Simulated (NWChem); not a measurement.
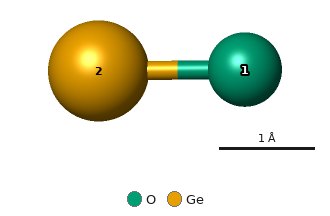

**Figure 1.** The starting structure (ball-and-stick view, seen on its broad side; atoms are numbered from 1 in the order of the input). Sticks mark near contacts.

**Geometry relaxation, with input and output: GeO (part 1 of 2)**

The run: geometry relaxation of GeO. Method and program: BOP/def2-SVP, RKS, dispersion D3(BJ) (NWChem 7.3.0).

The atoms were displaced at random from an optimised geometry.

## Input
```
start struct
memory stack 880 mb heap 220 mb global 1100 mb

geometry noautosym
 O    -0.116274   -0.129257    0.148121
 Ge   -0.075877    0.108580    1.673630
end

basis "ao basis" spherical
 * library def2-SVP
end

dft
 xc bop
 mult 1
 disp vdw 4
 grid coarse
 convergence energy 1e-07
 maxiter 200
 print low
end

driver
 maxiter 60
 xyz struct
end

task dft optimize
```

Run on 1 thread of AMD EPYC (Zen 3), 24 GiB of memory available, shared host.

Launch command:
```bash
nwchem struct.nw > struct.out
```

## Log
```
Northwest Computational Chemistry Package (NWChem) 7.3.0
             --------------------------------------------------------

           Job information
           ---------------

    nwchem branch   = 7.3.0
    use scalapack   = T
    input           = struct.nw
    prefix          = struct.
    data base       = ./struct.db
    status          = startup
    nproc           =        1

           Memory information
           ------------------

    heap     =     28835836 doubles =      220.0 Mbytes
    stack    =    115343361 doubles =      880.0 Mbytes
    global   =    144179200 doubles =     1100.0 Mbytes (distinct from heap & stack)
    total    =    288358397 doubles =     2200.0 Mbytes
    verify   = yes
    hardfail = no

           Directory information
           ---------------------

  0 permanent = .
  0 scratch   = .

                                NWChem Input Module
                                -------------------

 Scaling coordinates for geometry "geometry" by  1.889725989
 (inverse scale =  0.529177249)

          ------
          auto-z
          ------
  no constraints, skipping    0.0000000000000000
  no constraints, skipping    0.0000000000000000

                             Geometry "geometry" -> ""
                             -------------------------

 Output coordinates in angstroms (scale by  1.889725989 to convert to a.u.)

  No.       Tag          Charge          X              Y              Z
 ---- ---------------- ---------- -------------- -------------- --------------
    1 O                    8.0000    -0.03231760    -0.19026960    -1.22040720
    2 Ge                  32.0000     0.00807940     0.04756740     0.30510180

      Atomic Mass
      -----------

      O                 15.994910
      Ge                73.921900

 Effective nuclear repulsion energy (a.u.)      87.7127446564

            Nuclear Dipole moment (a.u.)
            ----------------------------
        X                 Y               Z
 ---------------- ---------------- ----------------
    -0.0000000000     0.0000000000     0.0000000000

                                Z-matrix (autoz)
                                --------

 Units are Angstrom for bonds and degrees for angles

      Type          Name      I     J     K     L     M      Value
      ----------- --------  ----- ----- ----- ----- ----- ----------
    1 Stretch                  1     2                       1.54447

            XYZ format geometry
            -------------------
     2
 geometry
 O                    -0.03231760    -0.19026960    -1.22040720
 Ge                    0.00807940     0.04756740     0.30510180

 ==============================================================================
                                internuclear distances
 ------------------------------------------------------------------------------
       center one      |      center two      | atomic units |  angstroms
 ------------------------------------------------------------------------------
    2 Ge               |   1 O                |     2.91862  |     1.54447
 ------------------------------------------------------------------------------
                         number of included internuclear distances:          1
 ==============================================================================

 Summary of "ao basis" -> "" (spherical)
 ------------------------------------------------------------------------------
       Tag                 Description            Shells   Functions and Types
 ---------------- ------------------------------  ------  ---------------------
 *                          def2-SVP                  on all atoms

                           NWChem Geometry Optimization
                           ----------------------------

  no constraints, skipping    0.0000000000000000
 maximum gradient threshold         (gmax) =   0.000450
 rms gradient threshold             (grms) =   0.000300
 maximum cartesian step threshold   (xmax) =   0.001800
 rms cartesian step threshold       (xrms) =   0.001200
 fixed trust radius                (trust) =   0.300000
 maximum step size to saddle      (sadstp) =   0.100000
 energy precision                  (eprec) =   5.0D-06
 maximum number of steps          (nptopt) =   60
 initial hessian option           (inhess) =    0
 line search option               (linopt) =    1
 hessian update option            (modupd) =    1
 saddle point option              (modsad) =    0
 initial eigen-mode to follow     (moddir) =    0
 initial variable to follow       (vardir) =    0
 follow first negative mode     (firstneg) =    T
 apply conjugacy                    (opcg) =    F
 source of zmatrix                         =   autoz

          -------------------
          Energy Minimization
          -------------------

 Names of Z-matrix variables
    1

 Variables with the same non-blank name are constrained to be equal

 Using diagonal initial Hessian
 Scaling for Hessian diagonals: bonds = 1.00  angles = 0.25  torsions = 0.10

          --------
          Step   0
          --------

                         Geometry "geometry" -> "geometry"
                         ---------------------------------

 Output coordinates in angstroms (scale by  1.889725989 to convert to a.u.)

  No.       Tag          Charge          X              Y              Z
 ---- ---------------- ---------- -------------- -------------- --------------
    1 O                    8.0000    -0.03231760    -0.19026960    -1.22040720
    2 Ge                  32.0000     0.00807940     0.04756740     0.30510180

      Atomic Mass
      -----------

      O                 15.994910
      Ge                73.921900

 Effective nuclear repulsion energy (a.u.)      87.7127446564

            Nuclear Dipole moment (a.u.)
            ----------------------------
        X                 Y               Z
 ---------------- ---------------- ----------------
    -0.0000000000     0.0000000000     0.0000000000

                                 NWChem DFT Module
                                 -----------------

                      Basis "ao basis" -> "ao basis" (spherical)
                      -----
  [basis functions not shown]

 Summary of "ao basis" -> "ao basis" (spherical)
 ------------------------------------------------------------------------------
       Tag                 Description            Shells   Functions and Types
 ---------------- ------------------------------  ------  ---------------------
 O                          def2-SVP                 6       14   3s2p1d
 Ge                         def2-SVP                12       32   5s4p3d

  Caching 1-el integrals
   Time after variat. SCF:      0.3
   Time prior to 1st pass:      0.3

           Memory utilization after 1st SCF pass:
           Heap Space remaining (MW):        0.00                  18
          Stack Space remaining (MW):      115.34           115342996

   convergence    iter        energy       DeltaE   RMS-Dens  Diis-err    time
 ---------------- ----- ----------------- --------- --------- ---------  ------
 d= 0,ls=0.0,diis     1  -2151.7176938197 -2.24D+03  7.86D-02  1.23D+00     0.6
 d= 0,ls=0.0,diis     2  -2147.9696719358  3.75D+00  6.40D-02  2.13D+01     0.9
 d= 0,ls=0.0,diis     3  -2151.8952438761 -3.93D+00  2.96D-03  7.71D-02     1.2
 d= 0,ls=0.0,diis     4  -2151.8980782057 -2.83D-03  1.46D-03  2.61D-02     1.5
 d= 0,ls=0.0,diis     5  -2151.8993162503 -1.24D-03  5.24D-04  1.87D-03     1.8
  Resetting Diis
 d= 0,ls=0.0,diis     6  -2151.8994882277 -1.72D-04  2.65D-04  4.75D-04     2.0
 d= 0,ls=0.0,diis     7  -2151.8995457758 -5.75D-05  4.27D-05  8.89D-07     2.3
 d= 0,ls=0.0,diis     8  -2151.8995456900  8.57D-08  2.37D-05  2.35D-06     2.6
 d= 0,ls=0.0,diis     9  -2151.8995457292 -3.92D-08  1.02D-05  1.15D-06     2.9
 d= 0,ls=0.0,diis    10  -2151.8995458587 -1.29D-07  1.58D-06  5.99D-09     3.2
 d= 0,ls=0.0,diis    11  -2151.8995458593 -5.99D-10  2.65D-07  4.05D-10     3.5

         Total DFT energy =    -2151.899545859255
      One electron energy =    -3172.285110969015
           Coulomb energy =     1020.284431434086
    Exchange-Corr. energy =      -87.608992221265
 Nuclear repulsion energy =       87.712744656415

    Dispersion correction =       -0.002618759477

 Numeric. integr. density =       39.999939453729

     Total iterative time =      3.2s

                         DFT ENERGY GRADIENTS

    atom               coordinates                        gradient
                 x          y          z           x          y          z
   1 O      -0.061071  -0.359557  -2.306235    0.003391   0.019964   0.128054
   2 Ge      0.015268   0.089889   0.576559   -0.003391  -0.019964  -0.128054

  no constraints, skipping    0.0000000000000000

@ ---- ---------------- -------- -------- -------- -------- -------- --------
@    0   -2151.89954586  0.0D+00  0.12964  0.12964  0.00000  0.00000      4.5

                                Z-matrix (autoz)
                                --------

 Units are Angstrom for bonds and degrees for angles

      Type          Name      I     J     K     L     M      Value     Gradient
      ----------- --------  ----- ----- ----- ----- ----- ---------- ----------
    1 Stretch                  1     2                       1.54447   -0.12964

  no constraints, skipping    0.0000000000000000
  no constraints, skipping    0.0000000000000000
  no constraints, skipping    0.0000000000000000

                                 NWChem DFT Module
                                 -----------------

  Caching 1-el integrals
   Time after variat. SCF:      4.5
   Time prior to 1st pass:      4.5

           Memory utilization after 1st SCF pass:
           Heap Space remaining (MW):        0.00                  18
          Stack Space remaining (MW):      115.34           115342996

   convergence    iter        energy       DeltaE   RMS-Dens  Diis-err    time
 ---------------- ----- ----------------- --------- --------- ---------  ------
 d= 0,ls=0.0,diis     1  -2151.9087183804 -2.23D+03  6.29D-03  6.24D-02     4.8
 d= 0,ls=0.0,diis     2  -2151.8863779570  2.23D-02  8.20D-03  2.39D-01     5.1
 d= 0,ls=0.0,diis     3  -2151.8967599339 -1.04D-02  4.31D-03  1.28D-01     5.3
 d= 0,ls=0.0,diis     4  -2151.9116745530 -1.49D-02  4.54D-04  2.33D-03     5.6
 d= 0,ls=0.0,diis     5  -2151.9119405709 -2.66D-04  8.29D-05  8.60D-05     5.9
 d= 0,ls=0.0,diis     6  -2151.9119476301 -7.06D-06  2.41D-05  4.78D-06     6.2
 d= 0,ls=0.0,diis     7  -2151.9119480484 -4.18D-07  3.68D-06  1.37D-07     6.5
 d= 0,ls=0.0,diis     8  -2151.9119480637 -1.53D-08  9.65D-07  5.46D-09     6.7

         Total DFT energy =    -2151.911948063699
      One electron energy =    -3161.650023458584
           Coulomb energy =     1014.876242010796
    Exchange-Corr. energy =      -87.552957085056
 Nuclear repulsion energy =       82.417405834951

    Dispersion correction =       -0.002615365806

 Numeric. integr. density =       40.000035081143

     Total iterative time =      2.3s

 Line search:
     step= 1.00 grad=-2.4D-02 hess= 1.2D-02 energy=  -2151.911948 mode=accept
 new step= 1.00                   predicted energy=  -2151.911948
  no constraints, skipping    0.0000000000000000
  no constraints, skipping    0.0000000000000000
  no constraints, skipping    0.0000000000000000

          --------
          Step   1
          --------

                         Geometry "geometry" -> "geometry"
                         ---------------------------------

 Output coordinates in angstroms (scale by  1.889725989 to convert to a.u.)

  No.       Tag          Charge          X              Y              Z
 ---- ---------------- ---------- -------------- -------------- --------------
    1 O                    8.0000    -0.03361536    -0.19791014    -1.26941437
    2 Ge                  32.0000     0.00937716     0.05520794     0.35410897

      Atomic Mass
      -----------

      O                 15.994910
      Ge                73.921900

 Effective nuclear repulsion energy (a.u.)      82.4174058350

            Nuclear Dipole moment (a.u.)
            ----------------------------
        X                 Y               Z
 ---------------- ---------------- ----------------
     0.0588577979     0.3465247932     2.2226427795
```

The NWChem run behind this (2 atoms in its input) took 14 s of wall time on one thread of AMD EPYC 7B13 (Zen 3). The machine was shared, so the time is rough.
